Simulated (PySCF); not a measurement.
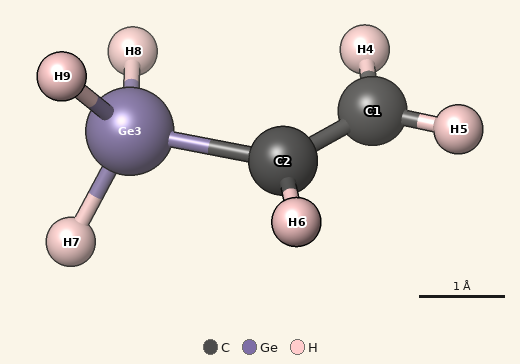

**Figure 1.** The structure (ball-and-stick view, seen at a tilt; atoms are numbered from 1 in the order of the input). Sticks mark near contacts. Bond lengths as drawn: C–C 1.34 Å, C–Ge 1.94 Å, C–H 1.10 Å and Ge–H 1.54 Å.

## C$_{2}$H$_{6}$Ge: one change and its effect

System: C$_{2}$H$_{6}$Ge, SMILES C=[CH][GeH3].
Method of the first run: TDDFT PBE0/def2-SVP, vertical, gas phase, core orbitals frozen in the response (PySCF 2.14.0).

The geometry comes from this level: PBE0-D3(BJ)/def2-SVP. Text and figures count atoms from 1; the logs count them from 0 in places.

Input file, the first run:
```
{"job": {"kind": "uv", "xc": "PBE0", "basis": "def2-SVP"}, "charge": 0, "multiplicity": 1}
C      1.544706     0.004209    -0.349948
C      0.564702     0.039445     0.557059
Ge    -1.318057    -0.018450     0.095011
H      1.340615    -0.059767    -1.424824
H      2.601162     0.036608    -0.060810
H      0.832982     0.097524     1.619507
H     -2.016146    -1.177985     0.832493
H     -1.445939    -0.222346    -1.425966
H     -2.020653     1.294177     0.495371
```

The first line tells a small driver script what to run in PySCF; the rest is the geometry in Å.

Command:
```bash
OMP_NUM_THREADS=1 python <driver script> task.json out
```

Hardware: 1 CPU thread, shared host.

Output (the first run):
```
coarse grid: 32608 points
cycle   1  E = -2156.0742337500  dE = -5.969e-01  |g| = 4.018e-01  |ddm| = 2.841e+00
cycle   2  E = -2156.0678991512  dE =  6.335e-03  |g| = 4.419e-01  |ddm| = 6.144e-01
cycle   3  E = -2156.1002464983  dE = -3.235e-02  |g| = 1.874e-02  |ddm| = 3.540e-01
cycle   4  E = -2156.1002718678  dE = -2.537e-05  |g| = 1.780e-02  |ddm| = 3.260e-02
cycle   5  E = -2156.1003530584  dE = -8.119e-05  |g| = 3.350e-03  |ddm| = 1.709e-02
cycle   6  E = -2156.1003566323  dE = -3.574e-06  |g| = 6.244e-04  |ddm| = 4.154e-03
final grid: 67688 points
cycle   7  E = -2156.1003546216  dE =  2.302e-08  |g| = 6.908e-04  |ddm| = 1.211e-03
cycle   8  E = -2156.1003545474  dE =  7.418e-08  |g| = 8.567e-04  |ddm| = 1.321e-03
cycle   9  E = -2156.1003547333  dE = -1.859e-07  |g| = 1.456e-04  |ddm| = 7.868e-04
cycle  10  E = -2156.1003547387  dE = -5.429e-09  |g| = 6.578e-06  |ddm| = 1.247e-04
cycle  11  E = -2156.1003547387  dE = -6.821e-12  |g| = 1.751e-06  |ddm| = 7.625e-06
converged SCF energy = -2156.1003547387

Static polarisability (au): isotropic 50.087, principal 37.168 46.775 66.317

Singlet excitations
state   eV       nm        f      main configurations
  1   6.8369    181.3   0.00238   H-1->L 0.97
  2   7.4357    166.7   0.41555   H->L 0.92
  3   7.9067    156.8   0.00265   H->L+1 0.82, H-2->L 0.13
  4   7.9915    155.1   0.00405   H-2->L 0.83, H->L+1 0.13
  5   8.4009    147.6   0.00318   H->L+2 0.94
  6   8.5316    145.3   0.03473   H-3->L 0.84
  7   8.9265    138.9   0.00363   H->L+3 0.46, H->L+5 0.41, H->L+4 0.10
  8   8.9950    137.8   0.07049   H-1->L+1 0.74, H->L+4 0.18
  9   9.0778    136.6   0.00566   H-4->L 0.60, H->L+5 0.17, H->L+3 0.14
 10   9.1842    135.0   0.00231   H-1->L+2 0.60, H-2->L+1 0.34

Triplet excitations (Tamm-Dancoff, eV): 4.2468 6.2127 7.6411 7.6929
```

The input of the second run differs as follows (lines with − go, lines with + come):
```diff
-"basis": "def2-SVP"
+"basis": "6-31G*"
```

What does this change do to the results?

The total energy of the second run is 16.6 kcal/mol lower, which measures the change of settings and not a stability. The HOMO goes from −7.86 to −7.67 eV. The LUMO goes from −0.17 to 0.12 eV. The dipole moment goes from 0.60 to 0.64 D. The lowest excitation goes from 6.84 to 7.01 eV. The strongest computed line goes from 7.44 to 7.58 eV (the strongest in each run, whichever transition that is). The SCF takes 10 iterations against 11. The basis functions go from 90 to 72.

Output (the second run):
```
coarse grid: 32608 points
cycle   1  E = -2156.0977658552  dE = -5.683e-01  |g| = 4.217e-01  |ddm| = 2.604e+00
cycle   2  E = -2156.0902347957  dE =  7.531e-03  |g| = 4.684e-01  |ddm| = 6.481e-01
cycle   3  E = -2156.1266995054  dE = -3.646e-02  |g| = 2.096e-02  |ddm| = 3.743e-01
cycle   4  E = -2156.1267124880  dE = -1.298e-05  |g| = 2.082e-02  |ddm| = 3.411e-02
cycle   5  E = -2156.1268252605  dE = -1.128e-04  |g| = 2.907e-03  |ddm| = 1.827e-02
cycle   6  E = -2156.1268281400  dE = -2.879e-06  |g| = 2.485e-04  |ddm| = 4.050e-03
final grid: 67688 points
cycle   7  E = -2156.1268305830  dE = -6.621e-09  |g| = 2.227e-04  |ddm| = 6.320e-04
cycle   8  E = -2156.1268305773  dE =  5.709e-09  |g| = 2.680e-04  |ddm| = 4.998e-04
cycle   9  E = -2156.1268305970  dE = -1.968e-08  |g| = 4.509e-05  |ddm| = 2.695e-04
cycle  10  E = -2156.1268305974  dE = -4.670e-10  |g| = 1.069e-05  |ddm| = 4.161e-05
converged SCF energy = -2156.1268305974

Static polarisability (au): isotropic 46.709, principal 33.267 43.775 63.085

Singlet excitations
state   eV       nm        f      main configurations
  1   7.0123    176.8   0.00349   H-1->L 0.96
  2   7.5836    163.5   0.40949   H->L 0.92
  3   7.7159    160.7   0.01248   H->L+1 0.95
  4   8.2202    150.8   0.00480   H-2->L 0.96
  5   8.5970    144.2   0.00113   H->L+2 0.96
  6   8.6934    142.6   0.07410   H-3->L 0.71, H-1->L+1 0.25
  7   8.9872    138.0   0.01490   H->L+3 0.85
  8   9.0045    137.7   0.11475   H-1->L+1 0.52, H->L+4 0.27, H-3->L 0.13
  9   9.2547    134.0   0.00025   H-4->L 0.82, H->L+5 0.13
 10   9.3000    133.3   0.00133   H-2->L+1 0.82, H-1->L+2 0.16

Triplet excitations (Tamm-Dancoff, eV): 4.2636 6.3882 7.4682 7.9375
```

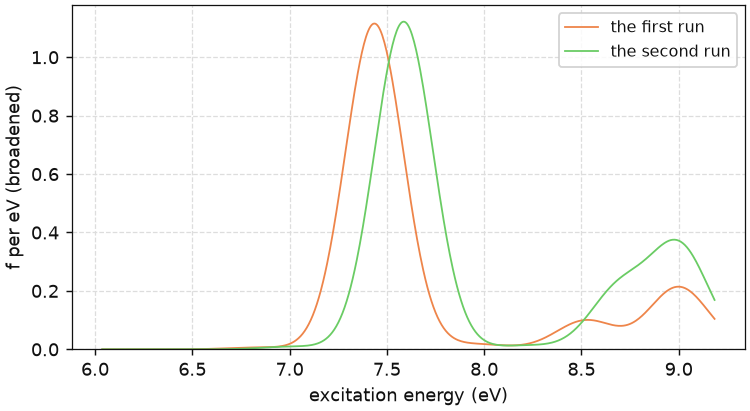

**Figure 2.** Absorption of the two runs from their computed states, each broadened by a Gaussian of 0.35 eV full width; the range ends where the shorter list of states ends.

The two runs side by side:

```csv
quantity,the first run,the second run
outcome,converged,converged
total energy (hartree),−2156.100355,−2156.126831
HOMO (eV),−7.86,−7.67
LUMO (eV),−0.17,0.12
dipole moment (D),0.60,0.64
lowest excitation (eV),6.84,7.01
SCF iterations,11,10
strongest computed line (eV),7.44,7.58
basis functions,90,72
wall time (shared host),6.4 s,5.1 s
```

For both runs: Spin–orbit coupling is left out, which matters for the heavy atoms.

Hardware used for the timed runs behind this: one thread of Arm Neoverse V1. The machines were shared with other jobs.
